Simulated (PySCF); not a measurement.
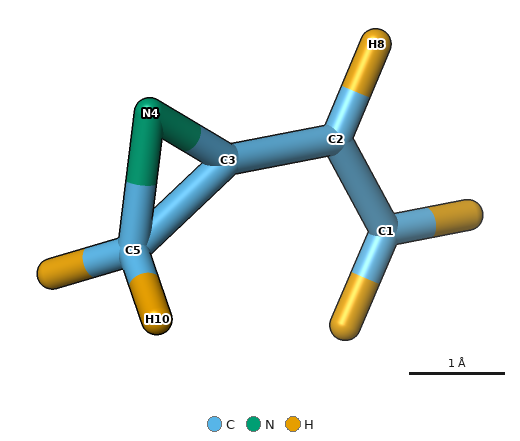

Fig. 1: The input geometry (stick view, seen at a tilt; atoms are numbered from 1 in the order of the input). Bond lengths as drawn: C–C 1.33 to 1.45 Å, C–H 1.08 Å and C–N 1.26 to 1.50 Å.

## C₄H₅N: NMR shielding calculation

The run: NMR shielding calculation of C₄H₅N, SMILES C=CC1=NC1. Method and program: GIAO KT2/def2-SVPD NMR shielding, non-relativistic, gas phase (PySCF 2.14.0).

The geometry comes from this level: GFN2-xTB. It belongs to a series of runs on one base structure; here: KT2/def2-SVPD; guess huckel. Figures and captions count atoms from 1; the log counts them from 0 in places.

### The input
```
{"job": {"kind": "nmr", "xc": "KT2", "basis": "def2-SVPD", "pop": true, "scf": {"guess": "huckel"}}, "charge": 0, "multiplicity": 1}
C      1.293782    -1.130677    -0.079980
C      1.063830     0.128081     0.288924
C     -0.223751     0.716011     0.184246
N     -0.935785     1.744014     0.360975
C     -1.614805     0.535266    -0.199640
H      0.506288    -1.752414    -0.474151
H      2.270453    -1.575879    -0.000296
H      1.847668     0.760372     0.685263
H     -1.902330     0.572609    -1.242361
H     -2.296466     0.007272     0.454490
```

The first line tells a small driver script what to run in PySCF; the rest is the geometry in Å.

Run on 1 CPU thread, shared host.

Run as:
```bash
OMP_NUM_THREADS=1 python <driver script> task.json out
```

### The program's output
```
final grid: 82688 points
cycle   1  E = -206.0245741317  dE =  4.833e+00  |g| = 4.407e+00  |ddm| = 9.666e+00
cycle   2  E = -159.4780344887  dE =  4.655e+01  |g| = 9.159e+00  |ddm| = 1.195e+02
cycle   3  E = -211.5411214327  dE = -5.206e+01  |g| = 2.756e+00  |ddm| = 1.208e+02
cycle   4  E = -207.9385934064  dE =  3.603e+00  |g| = 3.596e+00  |ddm| = 1.284e+01
cycle   5  E = -213.4918437005  dE = -5.553e+00  |g| = 4.936e-01  |ddm| = 8.769e+00
cycle   6  E = -213.5750057087  dE = -8.316e-02  |g| = 2.609e-01  |ddm| = 1.875e+00
cycle   7  E = -213.5872453732  dE = -1.224e-02  |g| = 1.322e-01  |ddm| = 5.835e-01
cycle   8  E = -213.5917634086  dE = -4.518e-03  |g| = 2.194e-02  |ddm| = 2.663e-01
cycle   9  E = -213.5918180487  dE = -5.464e-05  |g| = 1.728e-02  |ddm| = 5.610e-02
cycle  10  E = -213.5919036998  dE = -8.565e-05  |g| = 3.156e-03  |ddm| = 2.942e-02
cycle  11  E = -213.5919058569  dE = -2.157e-06  |g| = 1.480e-03  |ddm| = 7.636e-03
cycle  12  E = -213.5919064042  dE = -5.473e-07  |g| = 3.565e-04  |ddm| = 2.670e-03
cycle  13  E = -213.5919064353  dE = -3.106e-08  |g| = 5.973e-05  |ddm| = 7.045e-04
cycle  14  E = -213.5919064364  dE = -1.138e-09  |g| = 8.289e-06  |ddm| = 1.538e-04
cycle  15  E = -213.5919064364  dE = -2.075e-11  |g| = 1.306e-06  |ddm| = 2.747e-05
converged SCF energy = -213.5919064364

GIAO shielding tensors (ppm)
atom      isotropic    diamagn.    paramagn.     s11        s22        s33       span
  0 C       71.475     246.830    -175.354    -21.758     59.383    176.801    198.559
  1 C       79.293     298.187    -218.895    -17.457     81.196    174.140    191.597
  2 C       41.503     268.318    -226.815    -95.031     64.819    154.721    249.752
  3 N      -11.175     294.134    -305.308   -286.424    -42.053    294.953    581.377
  4 C      174.675     252.351     -77.676    118.689    166.992    238.345    119.656
  5 H       25.567      33.800      -8.233     22.733     25.114     28.854      6.121
  6 H       25.311      28.832      -3.521     22.974     25.238     27.720      4.746
  7 H       24.393      28.248      -3.855     22.933     23.105     27.142      4.209
  8 H       30.546      31.082      -0.536     26.248     27.254     38.137     11.889
  9 H       30.551      31.143      -0.591     26.247     27.259     38.148     11.901
```

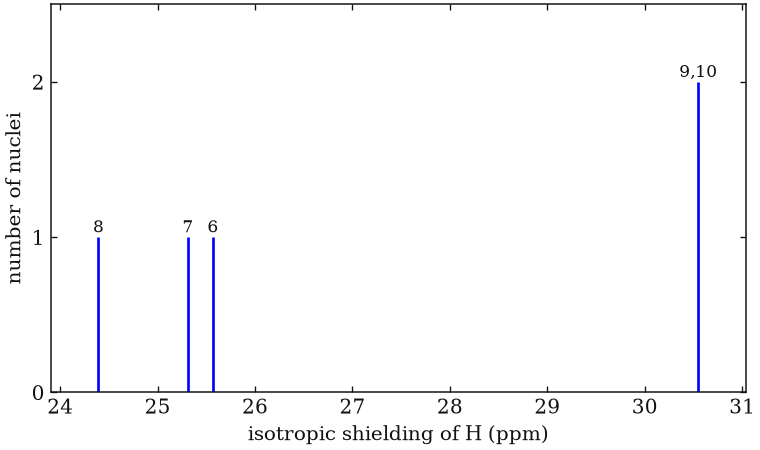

Fig. 2: Isotropic shieldings of the hydrogen nuclei in this fixed geometry, labelled by atom number; shielding grows to the right, so chemical shift grows to the left. The least shielded is H8 (24.4 ppm), the most shielded H10 (30.6 ppm).

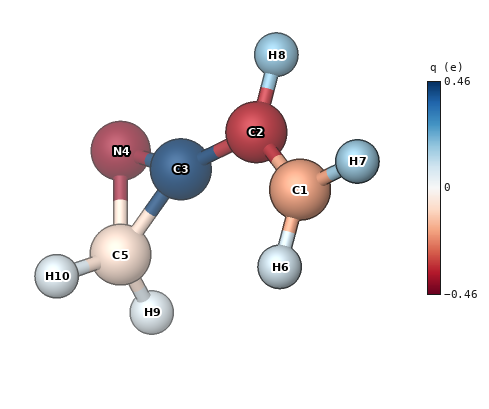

Fig. 3: ESP-fitted charges, as the colour of each atom (ball-and-stick view, seen at a tilt; atoms are numbered from 1 in the order of the input). By element: C −0.35 to +0.44, N −0.41 and H +0.07 to +0.20 e.

### Summary

- outcome: converged
- total energy: −213.591906 hartree
- HOMO: −6.34 eV
- LUMO: −2.70 eV
- dipole moment: 2.95 D
- isotropic shielding, C: 41.5 to 174.7 ppm
- isotropic shielding, N: −11.2 ppm
- isotropic shielding, H: 24.4 to 30.6 ppm
- wall time: 14 s
- peak memory: 0.56 GiB

Settings chosen away from the usual ones: KT2/def2-SVPD; guess huckel.

Hardware: one thread of Arm Neoverse V2. The machine was shared with other jobs.
